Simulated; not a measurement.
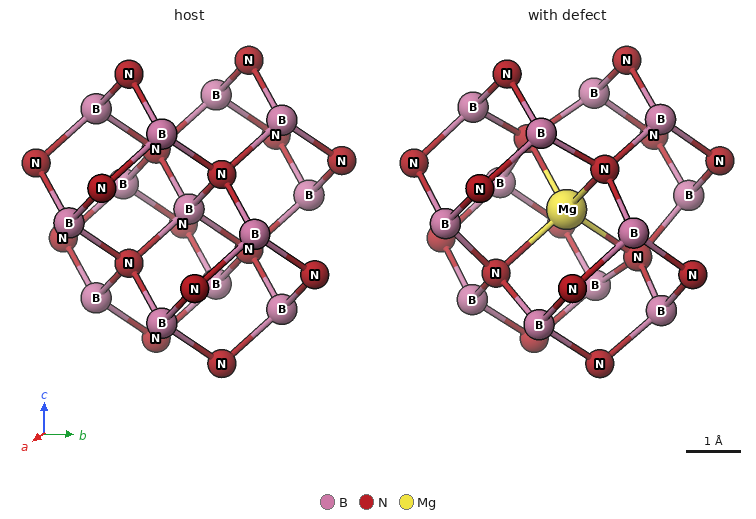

Left: perfect BN. Right: the same region with one point defect, after relaxing the atoms in a supercell of 128 sites. A ball-and-stick model of the atoms within 3.3 Å of one point, seen slightly off an axis.

These are results of DFT, PBEsol, PAW, plane waves, not measurements. (plane-wave cutoff 420 eV; k-point mesh 1 × 1 × 1; mesh shifted by (0.25, 0.25, 0.25); collinear spin) Fermi-Dirac smearing of 0.01 eV. A uniform background neutralises the charged cell. The axes drawn are those of the host's conventional cell.

Which defect is it?

A boron atom is replaced by magnesium.

The charge state of the cell is +1.

How does the lattice respond?

In the host the B atom has 4 N at 1.56 Å; the Mg atom ends with 4 N at 1.82 to 1.84 Å. Of the host's atoms, a nitrogen atom moves furthest from its site, by 0.28 Å. The cell's net moment is 2.00 μB.

Limits of the set-up: the cell is charged, on a uniform background, and energies carry no finite-size correction.

Timing: the PBEsol relaxation behind this (128 atoms in its input) took 8.8 s on one NVIDIA GB200 GPU, with 8 threads of Arm Neoverse V2. The machine was shared, so the time is rough. The program was a development build.
